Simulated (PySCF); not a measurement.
# C₇H₁₁ClN₂: NMR shifts in solvents, part 2 of 2

PySCF 2.14.0. Atoms count from 0. Earlier steps stand in the parts before.

### Step 5. NMR shieldings: PBE0/pcSseg-1 in methanol

Job settings and geometry (Å):

```
{"job": {"kind": "nmr", "xc": "PBE0", "basis": "pcSseg-1", "solvent": "methanol", "pop": false}, "charge": 0, "multiplicity": 1}
C      2.502261    -0.163226     0.960727
C      2.360320     0.530701    -0.383737
C      1.069538     1.343687    -0.517299
C     -0.168073     0.510937    -0.433889
C     -0.654354    -0.423438    -1.380583
C     -1.791161    -0.930703    -0.784819
Cl    -2.913259    -2.096102    -1.331520
N     -1.934398    -0.324677     0.418209
C     -2.975188    -0.529693     1.390406
N     -0.950732     0.551908     0.639760
H      1.660898    -0.848551     1.146560
H      3.433416    -0.747523     1.015577
H      2.513589     0.567366     1.785375
H      3.218608     1.203151    -0.551603
H      2.399732    -0.217566    -1.194782
H      1.078373     1.888735    -1.475475
H      1.017085     2.099266     0.282405
H     -0.248798    -0.689772    -2.352791
H     -2.974894    -1.567128     1.756840
H     -3.963363    -0.305478     0.962376
H     -2.770989     0.153303     2.222084
```

Method: GIAO PBE0/pcSseg-1 NMR shielding, non-relativistic, IEF-PCM methanol.

Output:

```text
coarse grid: 18176 points
cycle   1  E = -842.2739960552  dE =  1.558e+00  |g| = 5.127e-01  |ddm| = 4.238e+00
cycle   2  E = -842.2059692688  dE =  6.803e-02  |g| = 7.617e-01  |ddm| = 1.051e+00
cycle   3  E = -842.3376824708  dE = -1.317e-01  |g| = 1.082e-01  |ddm| = 6.471e-01
cycle   4  E = -842.3399947397  dE = -2.312e-03  |g| = 4.234e-02  |ddm| = 1.112e-01
cycle   5  E = -842.3403981587  dE = -4.034e-04  |g| = 8.355e-03  |ddm| = 3.703e-02
cycle   6  E = -842.3404110811  dE = -1.292e-05  |g| = 3.604e-03  |ddm| = 9.286e-03
cycle   7  E = -842.3404136937  dE = -2.613e-06  |g| = 1.193e-03  |ddm| = 3.496e-03
final grid: 171280 points
cycle   8  E = -842.3958403970  dE = -5.014e-05  |g| = 8.224e-03  |ddm| = 4.103e-02
cycle   9  E = -842.3958380377  dE =  2.359e-06  |g| = 8.687e-03  |ddm| = 1.503e-02
cycle  10  E = -842.3958574418  dE = -1.940e-05  |g| = 9.740e-04  |ddm| = 7.725e-03
cycle  11  E = -842.3958575920  dE = -1.502e-07  |g| = 3.913e-04  |ddm| = 1.017e-03
cycle  12  E = -842.3958576233  dE = -3.132e-08  |g| = 1.027e-04  |ddm| = 3.890e-04
cycle  13  E = -842.3958576256  dE = -2.237e-09  |g| = 2.550e-05  |ddm| = 1.068e-04
cycle  14  E = -842.3958576257  dE = -1.328e-10  |g| = 9.667e-06  |ddm| = 2.458e-05
converged SCF energy = -842.3958576257

GIAO shielding tensors (ppm)
atom      isotropic    diamagn.    paramagn.     s11        s22        s33       span
  0 C      171.195     248.078     -76.883    159.282    170.244    184.060     24.779
  1 C      158.478     246.741     -88.262    150.835    155.275    169.324     18.489
  2 C      152.005     245.729     -93.724    138.855    153.697    163.464     24.609
  3 C       28.774     255.937    -227.163    -43.555      1.497    128.380    171.935
  4 C       75.697     254.897    -179.200      7.350     72.306    147.435    140.085
  5 C       47.807     253.989    -206.182    -27.395     73.972     96.845    124.241
  6 Cl     777.108    1145.768    -368.660    564.631    783.653    983.040    418.409
  7 N       41.697     337.230    -295.533    -63.922     72.719    116.294    180.216
  8 C      147.149     242.222     -95.073    127.282    129.265    184.900     57.618
  9 N      -69.117     328.817    -397.934   -246.982    -80.543    120.172    367.154
 10 H       30.728      32.109      -1.381     25.335     32.178     34.672      9.337
 11 H       30.303      27.725       2.578     25.641     27.244     38.025     12.384
 12 H       30.635      29.723       0.912     26.915     28.137     36.851      9.935
 13 H       29.617      28.389       1.229     24.674     27.642     36.536     11.861
 14 H       29.828      30.907      -1.079     25.381     28.949     35.154      9.773
 15 H       28.398      29.802      -1.403     23.858     27.165     34.172     10.314
 16 H       29.091      30.988      -1.897     24.862     28.446     33.964      9.102
 17 H       24.874      32.606      -7.732     21.244     25.367     28.010      6.766
 18 H       27.569      27.214       0.355     23.110     25.887     33.709     10.599
 19 H       27.578      26.142       1.436     22.750     26.155     33.828     11.077
 20 H       27.277      28.344      -1.067     21.990     27.032     32.810     10.820
```

It took 47 s on 1 thread of Arm Neoverse V1, shared host; peak memory 1.4 GiB.

Key values: δ C3 156.7, C5 137.7, C4 109.8, C8 38.3, H17 6.37, H18 3.77 ppm (means over like atoms).

### Step 6. Nuclear shieldings: WP04/pcSseg-1 in chloroform

Settings changed since step 5:

```diff
@@ -1,2 +1,2 @@
-{"job": {"kind": "nmr", "xc": "PBE0", "basis": "pcSseg-1", "solvent": "methanol", "pop": false}, "charge": 0, "multiplicity": 1}
+{"job": {"kind": "nmr", "xc": "WP04", "basis": "pcSseg-1", "solvent": "chloroform", "pop": false}, "charge": 0, "multiplicity": 1}
 C      2.502261    -0.163226     0.960727
```

Method: GIAO WP04/pcSseg-1 NMR shielding, non-relativistic, IEF-PCM chloroform.

Output:

```text
coarse grid: 18176 points
cycle   1  E = -856.2914594586  dE =  1.311e+00  |g| = 7.528e-01  |ddm| = 4.324e+00
cycle   2  E = -856.1579554205  dE =  1.335e-01  |g| = 1.050e+00  |ddm| = 1.565e+00
cycle   3  E = -856.4130458107  dE = -2.551e-01  |g| = 2.691e-01  |ddm| = 1.031e+00
cycle   4  E = -856.4292727506  dE = -1.623e-02  |g| = 6.179e-02  |ddm| = 2.604e-01
cycle   5  E = -856.4301018312  dE = -8.291e-04  |g| = 1.772e-02  |ddm| = 6.226e-02
cycle   6  E = -856.4301631274  dE = -6.130e-05  |g| = 5.789e-03  |ddm| = 1.847e-02
cycle   7  E = -856.4301697853  dE = -6.658e-06  |g| = 2.016e-03  |ddm| = 5.453e-03
final grid: 171280 points
cycle   8  E = -856.5115276125  dE = -7.508e-05  |g| = 1.049e-02  |ddm| = 5.277e-02
cycle   9  E = -856.5114942218  dE =  3.339e-05  |g| = 1.586e-02  |ddm| = 2.237e-02
cycle  10  E = -856.5115528161  dE = -5.859e-05  |g| = 3.541e-03  |ddm| = 1.464e-02
cycle  11  E = -856.5115557271  dE = -2.911e-06  |g| = 4.526e-04  |ddm| = 2.954e-03
cycle  12  E = -856.5115557655  dE = -3.841e-08  |g| = 1.597e-04  |ddm| = 4.433e-04
cycle  13  E = -856.5115557706  dE = -5.051e-09  |g| = 6.098e-05  |ddm| = 1.470e-04
cycle  14  E = -856.5115557713  dE = -7.865e-10  |g| = 1.580e-05  |ddm| = 5.408e-05
converged SCF energy = -856.5115557713

GIAO shielding tensors (ppm)
atom      isotropic    diamagn.    paramagn.     s11        s22        s33       span
  0 C      157.091     248.949     -91.858    146.312    155.093    169.868     23.555
  1 C      144.056     248.611    -104.556    137.689    139.571    154.907     17.218
  2 C      138.749     249.361    -110.612    124.940    140.647    150.659     25.720
  3 C       13.545     258.323    -244.777    -61.491    -13.773    115.900    177.391
  4 C       61.603     256.891    -195.288     -9.047     57.753    136.103    145.149
  5 C       32.634     257.104    -224.470    -42.280     57.701     82.480    124.761
  6 Cl     733.449    1150.099    -416.650    496.133    715.893    988.322    492.189
  7 N       27.192     338.492    -311.300    -78.688     59.921    100.344    179.032
  8 C      133.025     243.192    -110.167    113.619    115.626    169.829     56.210
  9 N      -88.648     330.469    -419.117   -273.781    -98.133    105.970    379.751
 10 H       30.964      34.518      -3.554     25.925     32.447     34.518      8.593
 11 H       30.688      27.444       3.244     26.519     27.841     37.702     11.183
 12 H       30.847      30.445       0.402     27.394     28.662     36.484      9.091
 13 H       30.031      27.592       2.438     25.617     28.229     36.246     10.629
 14 H       30.196      32.280      -2.085     26.137     29.508     34.942      8.805
 15 H       28.898      30.265      -1.366     24.766     27.837     34.092      9.326
 16 H       29.309      32.162      -2.854     25.464     28.740     33.722      8.258
 17 H       25.454      33.966      -8.512     22.041     25.464     28.858      6.817
 18 H       27.992      27.890       0.102     23.856     26.483     33.636      9.780
 19 H       27.999      26.026       1.972     23.515     26.738     33.744     10.229
 20 H       27.698      29.332      -1.633     22.802     27.440     32.853     10.051
```

Run time: 45 s. Hardware: 1 thread of Arm Neoverse V1, shared host; peak memory 1.4 GiB.

This run: δ C3 159.6, C5 140.5, C4 111.5, C8 40.1, H17 6.09, H18 3.65 ppm (means over like atoms).

### Step 7. Nuclear shieldings: wB97X-D/pcSseg-1 in chloroform

Settings changed since step 6:

```diff
@@ -1,2 +1,2 @@
-{"job": {"kind": "nmr", "xc": "WP04", "basis": "pcSseg-1", "solvent": "chloroform", "pop": false}, "charge": 0, "multiplicity": 1}
+{"job": {"kind": "nmr", "xc": "wB97X-D", "basis": "pcSseg-1", "solvent": "chloroform", "pop": false}, "charge": 0, "multiplicity": 1}
 C      2.502261    -0.163226     0.960727
```

Level: GIAO wB97X-D/pcSseg-1 NMR shielding, non-relativistic, IEF-PCM chloroform.

Output:

```text
coarse grid: 18176 points
cycle   1  E = -842.7298364178  dE =  1.948e+00  |g| = 5.002e-01  |ddm| = 4.184e+00
cycle   2  E = -842.7310467004  dE = -1.210e-03  |g| = 5.568e-01  |ddm| = 8.904e-01
cycle   3  E = -842.7957460349  dE = -6.470e-02  |g| = 5.833e-02  |ddm| = 4.356e-01
cycle   4  E = -842.7964870887  dE = -7.411e-04  |g| = 3.020e-02  |ddm| = 8.756e-02
cycle   5  E = -842.7966938979  dE = -2.068e-04  |g| = 6.183e-03  |ddm| = 3.203e-02
cycle   6  E = -842.7967052664  dE = -1.137e-05  |g| = 2.013e-03  |ddm| = 1.105e-02
cycle   7  E = -842.7967065977  dE = -1.331e-06  |g| = 9.242e-04  |ddm| = 3.385e-03
final grid: 171280 points
cycle   8  E = -842.8617845825  dE = -2.839e-04  |g| = 6.706e-03  |ddm| = 5.902e-02
cycle   9  E = -842.8617899400  dE = -5.357e-06  |g| = 5.867e-03  |ddm| = 1.480e-02
cycle  10  E = -842.8617968681  dE = -6.928e-06  |g| = 1.079e-03  |ddm| = 5.230e-03
cycle  11  E = -842.8617970818  dE = -2.137e-07  |g| = 6.306e-04  |ddm| = 1.485e-03
cycle  12  E = -842.8617971721  dE = -9.028e-08  |g| = 8.595e-05  |ddm| = 6.375e-04
cycle  13  E = -842.8617971746  dE = -2.495e-09  |g| = 3.951e-05  |ddm| = 1.880e-04
cycle  14  E = -842.8617971751  dE = -4.397e-10  |g| = 9.447e-06  |ddm| = 5.794e-05
converged SCF energy = -842.8617971751

GIAO shielding tensors (ppm)
atom      isotropic    diamagn.    paramagn.     s11        s22        s33       span
  0 C      171.037     247.706     -76.669    159.498    170.251    183.362     23.864
  1 C      158.957     246.696     -87.739    151.424    155.854    169.593     18.168
  2 C      152.627     245.736     -93.109    140.229    154.060    163.592     23.363
  3 C       27.203     256.610    -229.407    -47.375      0.676    128.308    175.683
  4 C       75.013     256.312    -181.299      5.050     72.806    147.184    142.134
  5 C       46.234     255.298    -209.063    -32.051     73.099     97.654    129.705
  6 Cl     782.283    1145.915    -363.632    571.966    779.903    994.981    423.015
  7 N       41.735     337.498    -295.763    -68.188     75.919    117.474    185.662
  8 C      146.822     241.924     -95.102    126.691    129.982    183.794     57.103
  9 N      -74.501     329.152    -403.652   -257.798    -85.593    119.889    377.688
 10 H       30.793      32.385      -1.592     25.378     32.244     34.757      9.378
 11 H       30.453      27.776       2.678     25.808     27.400     38.152     12.343
 12 H       30.713      29.839       0.873     26.982     28.243     36.913      9.931
 13 H       29.811      28.447       1.364     24.899     27.828     36.707     11.807
 14 H       30.014      31.198      -1.184     25.596     29.152     35.295      9.699
 15 H       28.650      30.037      -1.387     24.167     27.412     34.371     10.204
 16 H       29.176      31.175      -1.999     24.967     28.510     34.052      9.085
 17 H       25.054      32.754      -7.700     21.457     25.454     28.251      6.794
 18 H       27.783      27.483       0.300     23.362     26.144     33.843     10.480
 19 H       27.791      26.383       1.408     23.001     26.413     33.959     10.957
 20 H       27.386      28.422      -1.036     22.099     27.175     32.884     10.785
```

Wall time 61 s (1 thread of Arm Neoverse V1, shared host); peak memory 1.4 GiB.

This run: δ C3 158.1, C5 139.0, C4 110.3, C8 38.5, H17 6.31, H18 3.71 ppm (means over like atoms).

### Step 8. Run by run: NMR shifts

Shifts (ppm) of some atoms, chosen among heavy atoms and hydrogens apart, means over like atoms, with basis size and wall time:

| run | C3 | C5 | C1 | H17 | H18 | N9 | N7 | functions | time |
| --- | --- | --- | --- | --- | --- | --- | --- | --- | --- |
| PBE0/pcSseg-1 in chloroform | 156.1 | 136.8 | 26.9 | 6.28 | 3.73 | 340.3 | 225.1 | 232 | 47 s |
| PBE0/pcSseg-1 in cyclohexane | 155.5 | 135.9 | 26.8 | 6.19 | 3.69 | 342.9 | 222.9 | 232 | 44 s |
| PBE0/pcSseg-1 in methanol | 156.7 | 137.7 | 27.0 | 6.37 | 3.77 | 337.6 | 226.8 | 232 | 47 s |
| WP04/pcSseg-1 in chloroform | 159.6 | 140.5 | 29.1 | 6.09 | 3.65 | 338.3 | 222.4 | 232 | 45 s |
| wB97X-D/pcSseg-1 in chloroform | 158.1 | 139.0 | 26.3 | 6.31 | 3.71 | 340.7 | 224.5 | 232 | 61 s |

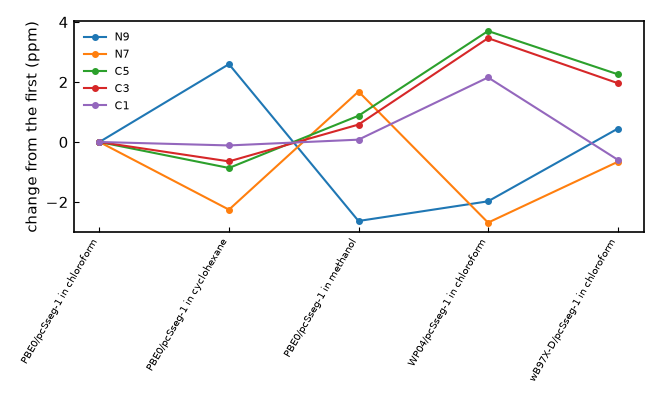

How five of the tabulated atoms move from run to run.

### Step 9. Summary of results

This closing draws on all 2 parts.

| quantity | value |
| --- | --- |
| point group | C1 |
| rotational constants (main isotopes) | 2.21, 0.62, 0.56 GHz |
| ¹³C shifts against TMS (PBE0/pcSseg-1, chloroform) | 156.1, 136.8, 109.3, 38.0, 33.2, 26.9, 14.1 ppm |
| ¹H shifts against TMS (PBE0/pcSseg-1, chloroform, means over atoms taken as alike) | 6.28, 3.73, 2.49, 1.49, 0.70 ppm |
| ¹⁵N shifts against NH3 (PBE0/pcSseg-1, chloroform) | 340.3, 225.1 ppm |
| shieldings of Cl (PBE0/pcSseg-1, chloroform) | Cl6 778.2 ppm |
| range of the shift of N9 (PBE0/pcSseg-1 runs) | 337.6 to 342.9 ppm |

In words: Over 7 steps the energy fell by 0.235 eV; of the close pairs, C2–C3 changed most, 1.442 to 1.494 Å. No frequency check was run at this level, so the end point may be a saddle. At PBE0/pcSseg-1: Shielding is most anisotropic at Cl6 (span 418 ppm, paramagnetic term -368 ppm). NICS(1)zz of -27 ppm above the planar ring from C3 marks a diatropic (aromatic) ring current. At one level, PBE0/pcSseg-1: Among the atoms with a shift in every run: Across the 3 runs the shift of N9 moves most, between 337.6 (PBE0/pcSseg-1 in methanol) and 342.9 ppm (PBE0/pcSseg-1 in cyclohexane).
